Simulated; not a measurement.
# Is W(100) film of 2 layers a stable metal?

Question: is the lattice of W(100) film of 2 layers stable, and if so, what are its coupling constant and resistivity?

Method: DFT PBE, scalar-relativistic, plane waves, PAW.

## (1) Starting point

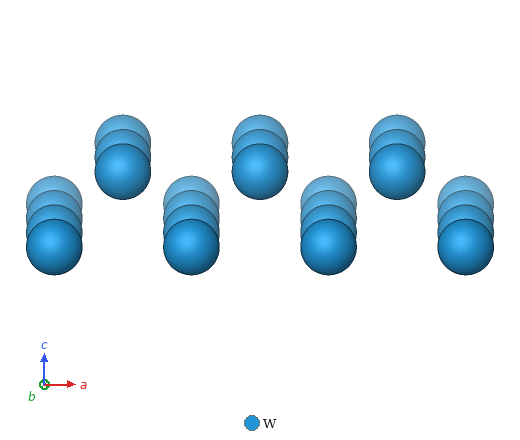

The cell as given, nearly edge on (tungsten blue). 3×3×1 cells are drawn. Some periodic images of atoms are drawn too.

The cell holds 2 atoms: 2 W. Cell: a = 3.160 Å, b = 3.160 Å, c = 12.580 Å, α = 90.0°, β = 90.0°, γ = 90.0°. It derives from W. Vacuum lies along c.

Coordinates:

```cif
data_structure
_symmetry_space_group_name_H-M 'P 1'
_symmetry_Int_Tables_number 1
_cell_length_a 3.1600
_cell_length_b 3.1600
_cell_length_c 12.5800
_cell_angle_alpha 90.000
_cell_angle_beta 90.000
_cell_angle_gamma 90.000
_cell_volume 125.62
loop_
_atom_site_label
_atom_site_type_symbol
_atom_site_fract_x
_atom_site_fract_y
_atom_site_fract_z
_atom_site_occupancy
W1 W 0.00000 0.00000 0.43720 1
W2 W 0.50000 0.50000 0.56280 1
```

## (2) Rough relaxation

The start is far from rest, so a relaxation with loose thresholds does the first part.

The input, input.yaml:

```yaml
crystal:
  lattice:
    - [3.16, 0.0, 0.0]
    - [0.0, 3.16, 0.0]
    - [0.0, 0.0, 12.58]
  atoms:
    - { symbol: W, position: [0.0, 0.0, 0.43720191] }
    - { symbol: W, position: [0.5, 0.5, 0.56279809] }
  periodic: [true, true, false]
kpoints:
  mp_grid: { grid: [6, 6, 1] }
hamiltonian:
  xc: pbe
scf:
  occupations: { method: gaussian, width: 0.1 }
output:
  forces: true
  stress: true
  eigenvalues: true
relax:
  adjacent_minimum: "off"
  f_tol: 0.05
  max_steps: 80
  cell: { stress_2d_tol: 0.02 }
```

The run is started by

```console
> dft run input.yaml --threads 4 --pin off --max-ram 16384MiB --backend cpu --events-out ev --progress --plain --runs-dir out
```

Numbers of over 12 decimals in the logs are rounded to 6 here.

The program printed:

```text
Warning: crystal.periodic: the lattice vector that does not repeat stood 0.000° off the slab's normal, 12.580 Å along it as the deck builds it. The run solves the slab on a vector along the normal, 26.960 Å long, with every atom where it was (on the deck's vector they left 11.00 Å outside them, and the widest stretch free of ions among them is 1.58 Å). A fractional position that the run reports is one of the run's ce [...]
The last accepted step is kept in <dir> (removed where the run ends without a failure and the disk answers)
crystal.periodic: the lattice vector that does not repeat stood 0.000° off the slab's normal, 12.580 Å along it as the deck builds it. The run solves the slab on a vector along the normal, 26.960 Å long, with every atom where it was (on the deck's vector they left 11.00 Å outside them, and the widest stretch free of ions among them is 1.58 Å). A fractional position that the run reports is one of the run's cell, which [...]
Engine: dft, aarch64-unknown-linux-gnu
Pseudopotentials: kind: paw
Pseudopotential: W, paw, valence charge 14, recommended cutoff 420 eV (normal), W.paw
Functional definition: PBE
  parameter kappa = 0.804
  parameter beta = 0.066725
  exchange = pbe_x(kappa = kappa, mu = beta*pi^2/3)
  correlation = pbe_c(beta = beta)
Crystal: 2 atoms, lattice volume = 269.212 Å³
Basis set: ecut = 420 eV, 5299 PW (Γ), exchange–correlation on 48×48×384 points (8 copies of the dense FFT grid, shifted against one another)
Bands: 18, of which v1, the nominal top of the filled ones, is band 14 counted from 1 (13 counted from 0)
Symmetry: 16 space group operations
Space group: P4/nmm (ITA 129), of the structure as read, at distance tolerance 6.5e-5 Å
k-points: 10 of 36
Non-local potential: W, projectors of the file, l = 0: 3, l = 1: 2, l = 2: 2, l = 3: 1
PAW form: soft (Blöchl's): semilocal exchange-correlation on the pseudo side does not see the compensation charge
PAW one-centre angular grid: W, 590 points (default); XC on 64 Gauss nodes
Initial density: superposition of atomic densities (neutral atoms: chi_scale 0, normalization atom), corrected by the library's trained network
Initial wavefunctions: pseudopotential atomic-orbital guess
Functional: x = pbe(κ = 0.804, μ = 0.219515), c = pbe(β = 0.066725)
SCF iter   1: F=—  HF=-20764.674473 eV  |F-HF|=—  |Δ(HF+E_count)|=         —  Δρ=4.64e-3  dr2=7.49e-2  ethr=1.77e-3  ⟨swp⟩=9.6  Hψ=1254  notcnv=0
preconditioner: auto → LDOS  [metal: Δε(μ)=0.075 eV  Ē_g=3.349 eV  σ=0.100 eV  W_gap=0.40  n_scr=16 (ndim 8)  ℏωp=7.8 eV  f_vac=0.766  D(μ)=6.30/eV (n_scr^D=36)  β→1.0]
SCF iter   2: F=—  HF=-20764.670243 eV  |F-HF|=—  |Δ(HF+E_count)|=   4.23e-3  Δρ=2.96e-3  dr2=3.10e-2  ethr=2.67e-4  ⟨swp⟩=3.9  Hψ=520  notcnv=0  defer=2
SCF iter   3: F=—  HF=-20764.666484 eV  |F-HF|=—  |Δ(HF+E_count)|=   3.76e-3  Δρ=8.19e-4  dr2=3.17e-3  ethr=1.11e-4  ⟨swp⟩=3.9  Hψ=418  notcnv=0  defer=2
SCF iter   4: F=—  HF=-20764.667340 eV  |F-HF|=—  |Δ(HF+E_count)|=   8.55e-4  Δρ=4.00e-4  dr2=3.58e-4  ethr=1.13e-5  ⟨swp⟩=3.2  Hψ=358  notcnv=0  defer=2
SCF iter   5: F=—  HF=-20764.667689 eV  |F-HF|=—  |Δ(HF+E_count)|=   3.50e-4  Δρ=1.68e-4  dr2=3.50e-5  ethr=1.28e-6  ⟨swp⟩=3.4  Hψ=318  notcnv=0  defer=2
SCF iter   6: F=—  HF=-20764.667982 eV  |F-HF|=—  |Δ(HF+E_count)|=   2.92e-4  Δρ=3.47e-5  dr2=2.93e-6  ethr=1.25e-7  ⟨swp⟩=3.8  Hψ=394  notcnv=0  defer=2
iter 7 did not close the SCF: its close was put off until two iterations running show no level that it waits for move by more than its bar (scf_convergence_deferred on its scf_iter line)
SCF iter   7: F=-20764.667994 eV  HF=-20764.667993 eV  |F-HF|=1.21e-6  |Δ(HF+E_count)|=   1.13e-5  Δρ=7.93e-6  dr2=8.78e-8  ethr=3.57e-10  ⟨swp⟩=10.3  Hψ=1330  notcnv=0
iter 8 did not close the SCF: its close was put off until two iterations running show no level that it waits for move by more than its bar (scf_convergence_deferred on its scf_iter line)
SCF iter   8: F=-20764.667994 eV  HF=-20764.667994 eV  |F-HF|=9.20e-8  |Δ(HF+E_count)|=   1.14e-6  Δρ=1.74e-6  dr2=4.80e-9  ethr=3.13e-10  ⟨swp⟩=3.7  Hψ=764  notcnv=0
SCF iter   9: F=-20764.667994 eV  HF=-20764.667994 eV  |F-HF|=8.10e-9  |Δ(HF+E_count)|=   8.54e-8  Δρ=4.74e-7  dr2=3.33e-10  ethr=1.72e-11  ⟨swp⟩=3.6  Hψ=695  notcnv=0
SCF 1 converged in 9 iterations: F = -20764.667994 eV  dr2 = 3.33e-10
  greatest PAW one-centre occupation: 1.000 electrons in one spin orbital (limit 2), on the W atom at site 1 (counted from 0), in its partial waves of l = 0
relax step   1: F+E_penalty+E_count = -20764.66799407 eV  Δ(F+E_penalty+E_count) = +0.000e0 eV  max|allowed force component| = 3.115e0 eV/Å  Δτ_max = 0.0000 Å  P = -12.248 N/m  Ω = 269.212 Å³  fix = [c, alpha, beta]  reactions: c +0.000 N/m  (9 SCF iters, dr2 threshold 1.00e-7 eV, accepted)
Crystal: 2 atoms, lattice volume = 261.872 Å³
Basis set: ecut = 420 eV, 5163 PW (Γ), exchange–correlation on 48×48×384 points (8 copies of the dense FFT grid, shifted against one another)
Initial density: handed on by an earlier stage of this run
Initial wavefunctions: those handed on with the density
iter 1 solved again at ethr=9.41e-4 eV; its pass at ethr=3.10e-3 eV (dr2=2.63e-1 eV) is discarded
SCF iter   1: F=—  HF=-20765.420327 eV  |F-HF|=—  |Δ(HF+E_count)|=         —  Δρ=1.14e-2  dr2=2.68e-1  ethr=9.41e-4  ⟨swp⟩=1.8  Hψ=1657  notcnv=0
preconditioner: auto → LDOS  [insulator: Δε(μ)=0.157 eV  Ē_g=4.447 eV  σ=0.100 eV  W_gap=0.71  n_scr=16 (ndim 8)  ℏωp=7.9 eV  f_vac=0.778  D(μ)=1.58/eV (n_scr^D=8)  ε∞_Penn≈4.2  β→1.0]
SCF iter   2: F=—  HF=-20765.415817 eV  |F-HF|=—  |Δ(HF+E_count)|=   4.51e-3  Δρ=5.08e-3  dr2=2.35e-1  ethr=9.41e-4  ⟨swp⟩=4.8  Hψ=486  notcnv=0
SCF iter   3: F=—  HF=-20765.369987 eV  |F-HF|=—  |Δ(HF+E_count)|=   4.58e-2  Δρ=1.08e-3  dr2=4.07e-3  ethr=8.41e-4  ⟨swp⟩=3.3  Hψ=422  notcnv=0
SCF iter   4: F=—  HF=-20765.369336 eV  |F-HF|=—  |Δ(HF+E_count)|=   6.51e-4  Δρ=2.67e-4  dr2=2.69e-4  ethr=1.45e-5  ⟨swp⟩=3.8  Hψ=428  notcnv=0
SCF iter   5: F=—  HF=-20765.369388 eV  |F-HF|=—  |Δ(HF+E_count)|=   5.22e-5  Δρ=5.87e-5  dr2=2.46e-5  ethr=9.59e-7  ⟨swp⟩=3.4  Hψ=355  notcnv=0
SCF iter   6: F=—  HF=-20765.369513 eV  |F-HF|=—  |Δ(HF+E_count)|=   1.25e-4  Δρ=1.34e-5  dr2=1.13e-6  ethr=8.78e-8  ⟨swp⟩=3.7  Hψ=369  notcnv=0
SCF iter   7: F=-20765.369513 eV  HF=-20765.369513 eV  |F-HF|=1.38e-8  |Δ(HF+E_count)|=   2.70e-7  Δρ=1.88e-6  dr2=9.05e-9  ethr=7.14e-10  ⟨swp⟩=14.2  Hψ=1243  notcnv=0
the search or the solves at the SCF's close seem to have found levels that the self-consistency loop had missed (the run counts 1). By its estimate they hold under 1e-12 electrons; where the run keeps them, the occupations were computed again with them
SCF 2 converged in 7 iterations: F = -20765.369513 eV  dr2 = 9.05e-9
relax step   2: F+E_penalty+E_count = -20765.36951297 eV  Δ(F+E_penalty+E_count) = -7.015e-1 eV  max|allowed force component| = 6.560e-1 eV/Å  Δτ_max = 0.1951 Å  P = +3.835 N/m  Ω = 261.872 Å³  energy of the carried Pulay correction = +3.025e-4 eV  fix = [c, alpha, beta]  reactions: c +0.000 N/m  (7 SCF iters, dr2 threshold 2.00e-7 eV, accepted)
Crystal: 2 atoms, lattice volume = 268.974 Å³
iter 1 solved again at ethr=6.22e-5 eV; its pass at ethr=3.10e-3 eV (dr2=1.74e-2 eV) is discarded
SCF iter   1: F=—  HF=-20765.405960 eV  |F-HF|=—  |Δ(HF+E_count)|=         —  Δρ=1.26e-3  dr2=1.67e-2  ethr=6.22e-5  ⟨swp⟩=3.4  Hψ=1480  notcnv=0
preconditioner: auto → LDOS  [insulator: Δε(μ)=0.209 eV  Ē_g=4.155 eV  σ=0.100 eV  W_gap=0.75  n_scr=16 (ndim 8)  ℏωp=7.8 eV  f_vac=0.778  D(μ)=1.33/eV (n_scr^D=8)  ε∞_Penn≈4.6  β→1.0]
SCF iter   2: F=—  HF=-20765.404025 eV  |F-HF|=—  |Δ(HF+E_count)|=   1.93e-3  Δρ=1.04e-3  dr2=8.01e-3  ethr=5.96e-5  ⟨swp⟩=3.4  Hψ=384  notcnv=0
SCF iter   3: F=—  HF=-20765.402452 eV  |F-HF|=—  |Δ(HF+E_count)|=   1.57e-3  Δρ=1.28e-4  dr2=6.22e-5  ethr=2.86e-5  ⟨swp⟩=3.3  Hψ=330  notcnv=0
SCF iter   4: F=—  HF=-20765.402577 eV  |F-HF|=—  |Δ(HF+E_count)|=   1.25e-4  Δρ=3.02e-5  dr2=1.05e-6  ethr=2.22e-7  ⟨swp⟩=3.7  Hψ=397  notcnv=0
SCF iter   5: F=-20765.402582 eV  HF=-20765.402582 eV  |F-HF|=2.89e-7  |Δ(HF+E_count)|=   4.62e-6  Δρ=5.84e-6  dr2=7.96e-8  ethr=7.14e-10  ⟨swp⟩=14.5  Hψ=1285  notcnv=0
SCF 3 converged in 5 iterations: F = -20765.402582 eV  dr2 = 7.96e-8
relax step   3: F+E_penalty+E_count = -20765.40258204 eV  Δ(F+E_penalty+E_count) = -3.307e-2 eV  max|allowed force component| = 1.494e-1 eV/Å  Δτ_max = 0.0073 Å  P = -0.106 N/m  Ω = 268.974 Å³  energy of the carried Pulay correction = +9.630e-6 eV  fix = [c, alpha, beta]  reactions: c +0.000 N/m  (5 SCF iters, dr2 threshold 2.00e-7 eV, accepted)
[...]
relax step   4: F+E_penalty+E_count = -20765.39511865 eV  Δ(F+E_penalty+E_count) = +7.463e-3 eV  max|allowed force component| = 4.182e-1 eV/Å  Δτ_max = 0.0206 Å  P = -0.343 N/m  Ω = 272.223 Å³  energy of the carried Pulay correction = -1.213e-4 eV  fix = [c, alpha, beta]  (6 SCF iters, dr2 threshold 2.00e-7 eV, rejected (line search))
[...]
relax step   5: F+E_penalty+E_count = -20765.40318817 eV  Δ(F+E_penalty+E_count) = -6.061e-4 eV  max|allowed force component| = 1.151e-3 eV/Å  Δτ_max = 0.0045 Å  P = -0.013 N/m  Ω = 269.352 Å³  energy of the carried Pulay correction = -5.673e-6 eV  fix = [c, alpha, beta]  reactions: c +0.000 N/m  (9 SCF iters, accepted)
Initial wavefunctions: pseudopotential atomic-orbital guess (no wavefunctions were taken with the density)
iter 1 solved again at ethr=8.12e-8 eV; its pass at ethr=3.10e-3 eV (dr2=2.27e-5 eV) is discarded
SCF iter   1: F=—  HF=-20765.403012 eV  |F-HF|=—  |Δ(HF+E_count)|=         —  Δρ=7.02e-6  dr2=3.04e-9  ethr=8.12e-8  ⟨swp⟩=6.9  Hψ=2258  notcnv=0
eigensolver tolerance schedule: the retry pair's looser diagonalisation over-reported the residual by 7468.50 of it (diagonalisation noise at 0.24 of the residual, at the tolerance the schedule requests for it); recorded, not acted on — ethr = c·dr2/N_el stays at c = 1.0e-1
preconditioner: auto → LDOS  [insulator: Δε(μ)=0.259 eV  Ē_g=4.193 eV  σ=0.100 eV  W_gap=0.82  n_scr=16 (ndim 8)  ℏωp=7.8 eV  f_vac=0.778  D(μ)=1.29/eV (n_scr^D=6)  ε∞_Penn≈4.5  β→1.0]
SCF iter   2: F=—  HF=-20765.403193 eV  |F-HF|=—  |Δ(HF+E_count)|=   1.81e-4  Δρ=5.35e-7  dr2=3.41e-10  ethr=1.09e-11  ⟨swp⟩=6.6  Hψ=711  notcnv=0
SCF iter   3: F=—  HF=-20765.403193 eV  |F-HF|=—  |Δ(HF+E_count)|=   3.99e-8  Δρ=9.12e-8  dr2=1.19e-11  ethr=1.22e-12  ⟨swp⟩=3.8  Hψ=415  notcnv=0
SCF iter   4: F=-20765.403193 eV  HF=-20765.403193 eV  |F-HF|=8.15e-10  |Δ(HF+E_count)|=   3.95e-8  Δρ=2.46e-8  dr2=1.89e-12  ethr=1.00e-12  ⟨swp⟩=15.7  Hψ=1432  notcnv=0
SCF 6 converged in 4 iterations: F = -20765.403193 eV  dr2 = 1.89e-12
relax step   6: F+E_penalty+E_count = -20765.40319293 eV  Δ(F+E_penalty+E_count) = -4.760e-6 eV  max|allowed force component| = 1.148e-3 eV/Å  Δτ_max = 0.0000 Å  P = -0.008 N/m  Ω = 269.352 Å³  fix = [c, alpha, beta]  reactions: c +0.000 N/m  stress off target by 8.35e-3 N/m on what of the cell is left free  SCF on the basis re-selected at this cell (its energy is not comparable with the rows above)  (4 SCF iters)
basis re-selected at this cell: Δ(F+E_penalty+E_count) = -4.760e-6 eV, ΔP = +0.005 N/m vs the last step (what re-selecting the basis moved, of the pressure what is left beyond the Pulay correction that the steps carried, after the strain that the cell walked since its last selection, with what the two solves' SCF thresholds leave and, on support functions, any second-order correction that the steps lacked; it is no m [...]
SCF converged after 4 iterations
Free energy (F): -20765.403193 eV
Harris-Foulkes:  -20765.403193 eV  (|F-HF|=8.15e-10)
Internal energy: -20765.396746 eV  (E = F + TS)
E sigma→0 (E₀):  -20765.399970 eV
Entropy (-TS):   -0.006447 eV (-3.223 meV/atom)
Fermi energy:    -4.113231 eV
--- Per-component energies (eV) ---
  E_band       = -894.392546
  E_kinetic    = 894.756061
  E_local      = -43107.854864  (includes V_loc(G=0)·N_el)
  E_nonlocal   = 6.838570
  E_hartree    = 21016.898316
  E_xc         = -529.058425
  E_vxc        = -471.196368  (∫ρ·V_xc dr)
  E_paw        = -17125.977634  (= ΣΔE_a)
  E_vpaw       = -250.732539  (= ΣTr[D̂ρ^β])
  E_aug_tail   = -0.000124  (compensation charges beyond the density's cutoff)
  E_ewald      = 18079.001355
  E_smearing   = -0.006447  (= −TS)
  E_closure    = 0.000000  (closes the sum)
  Σ components = -20765.403193   (vs F -20765.403193, Δ=0.00e0)
--- Forces (eV/Å), atoms counted from 1 ---
  atom   1  W      0.00000000     0.00000000    -0.00114839
  atom   2  W      0.00000000     0.00000000     0.00114839
  max |Σ_I F_I| component: 2.17e-19 eV/Å
--- 2D stress c σ (N/m, compression-positive) ---
       -0.008352       0.000000       0.000000
        0.000000      -0.008352       0.000000
        0.000000       0.000000       0.000000
  P = ½ c Tr σ = -0.0084 N/m
--- Band table (eV; the first three rows and the last of 10) ---
  k-point 0: bands = [... 10 lower, -7.4881, -5.0547, -4.5690, -4.0397, -3.9145, -3.9145, -2.6114, -2.2213]
  k-point 1: bands = [... 10 lower, -7.3648, -5.6400, -4.8928, -4.5415, -4.3518, -3.1216, -2.8733, -1.2833]
  k-point 2: bands = [... 10 lower, -6.2103, -6.1569, -5.9685, -5.3225, -3.9155, -1.9521, -1.6242, -0.8483]
  k-point 9: bands = [... 10 lower, -5.8434, -5.8434, -4.3071, -4.3071, -2.2531, -2.2531, -0.6760, -0.6760]
--- Relaxed structure (5 steps of the walk, 4 accepted, 1 SCFs on fresh bases) ---
  F+E_penalty+E_count = -20765.40319293 eV   max|allowed force component| = 1.148e-3 eV/Å   (the final SCF, on the basis selected at the relaxed cell)
  cell:  # Å, volume = 269.3517 Å³
    - [3.160821, 0, 0.0]
    - [0, 3.160821, 0.0]
    - [0.0, 0.0, 26.960000]
  atoms:
    - { symbol: W, position: [0.0, 0.0, 0.211138] }
    - { symbol: W, position: [0.500000, 0.500000, 0.255479] }
```

Wall time 5.9 s (4 threads of Arm Neoverse V2, shared host); peak memory 0.5 GiB; 22 s of CPU time.

The steps of the relaxation:

```csv
step,energy less that of the first step (eV),largest force component (eV/Å),volume (Å³)
1,0.0000,3.1153,269.21
2,-0.7015,0.6560,261.87
3,-0.7346,0.1494,268.97
4,-0.7271,0.4182,272.22
5,-0.7352,0.0012,269.35
6*,-0.7352,0.0011,269.35
```

Relaxation steps marked * repeat the geometry before them on a plane-wave basis chosen anew for their cell, so energy and pressure can jump there. Relaxation step 4 was tried and not accepted.

The run keeps the 16 symmetry operations that it works with, so distortions that break them were not tested.

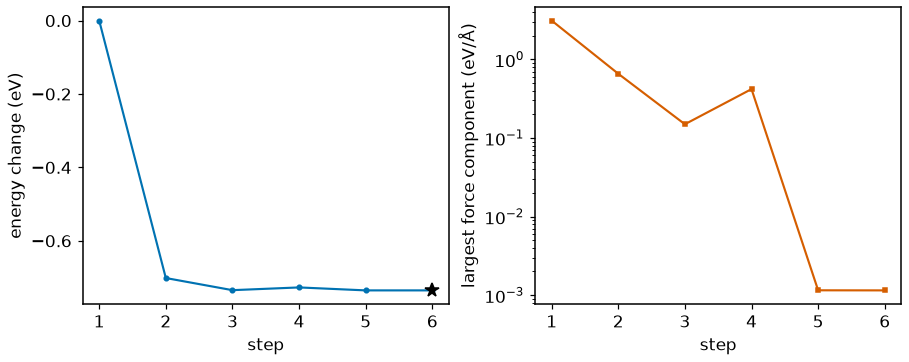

Energy and largest force along the relaxation. Stars mark steps on a basis chosen anew.

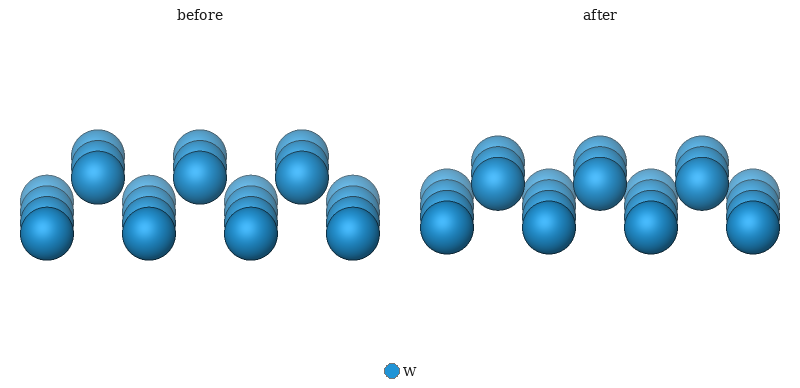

Before and after, at one scale.

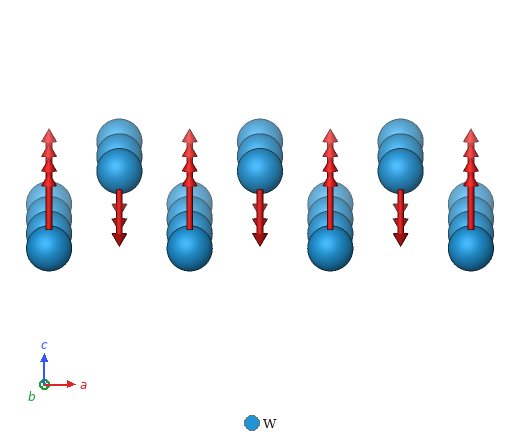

Displacements in the relaxation, exaggerated, measured against the changing cell; the longest in the cell stands for 0.19 Å. 3×3×1 cells are drawn. Some periodic images of atoms are drawn too.

```
cell as run  before  after  change
      a (Å)   3.160  3.161  +0.0 %
      b (Å)   3.160  3.161  +0.0 %
```

The atoms that moved most (Å, along periodic axes as changes of fractional coordinates times the final cell, across vacuum about the mean position):

```
atom     dx     dy      dz  length
  W1  0.000  0.000   0.192   0.192
  W2  0.000  0.000  -0.192   0.192
```

Final coordinates:

```cif
data_structure
_symmetry_space_group_name_H-M 'P 1'
_symmetry_Int_Tables_number 1
_cell_length_a 3.1608
_cell_length_b 3.1608
_cell_length_c 26.9600
_cell_angle_alpha 90.000
_cell_angle_beta 90.000
_cell_angle_gamma 90.000
_cell_volume 269.35
loop_
_atom_site_label
_atom_site_type_symbol
_atom_site_fract_x
_atom_site_fract_y
_atom_site_fract_z
_atom_site_occupancy
W1 W 0.00000 0.00000 0.21114 1
W2 W 0.50000 0.50000 0.25548 1
```

Numbers from this step:

```
metallic on mesh  : yes
gap on the k-mesh : 0 eV
```

The relaxation ends with a largest force component of 0.0011 eV/Å.

(Continued in part 2 of 3.)

[Logs are printed without paths, hosts, clocks, repeated set-up lines and the standing remarks that a program may print on its own settings, such as how far it seeks lower states.]

[Hosts, paths, dates, database ids (printed as entryN), source tags and the programs' standing remarks are cut or masked in the printed files.]
